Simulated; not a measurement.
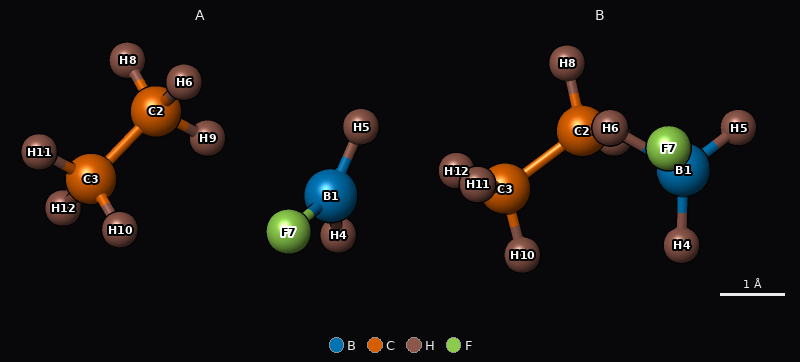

Two geometries of C₂H₈BF (started from a transition state, displaced along its imaginary mode), drawn at one scale. One is the start of a relaxation, the other its converged end. The picture is a ball-and-stick view, seen at a tilt.

All numbers below come from RKS PBE0-D4/def2-TZVP. Settings: force threshold 0.005 eV/Å; at most 200 steps.

> Which geometry has the lower energy?

Structure A is the relaxed one. The atom that moves furthest after the best rigid fit is F7 (1.37 Å). By element the largest moves are F 1.37 Å, H 1.11 Å, B 0.86 Å, C 0.53 Å. Near-neighbour distances that change, for instance: B1–H6 1.354 → 2.918 Å, B1–C2 1.846 → 3.207 Å, B1–F7 1.445 → 1.318 Å, C2–H9 1.111 → 1.095 Å. Bonds break: B1–H6 (1.35 → 2.92 Å). Among the angles between lasting bonds that change: H6–C2–H9 129.1° → 108.2°, H6–C2–H8 91.8° → 107.2°, H4–B1–H5 117.6° → 124.2°. Over 80 accepted moves (102 points after the start) the energy falls by 1.457 eV. Largest force component: 2.4 eV/Å at the start, 0.0041 eV/Å at the end. The line search rejected the trial steps at points 5, 11, 16, 23, 31, 37, 40, 46 and more of the run, counted from 0. The forces were under the threshold at step 25 (counted from 0), but the run went on from there.

Time and hardware: the PBE0-D4/def2-TZVP run behind this (12 atoms in its input) took 3.4 min on 4 threads (processor not recorded). The program was a development build.
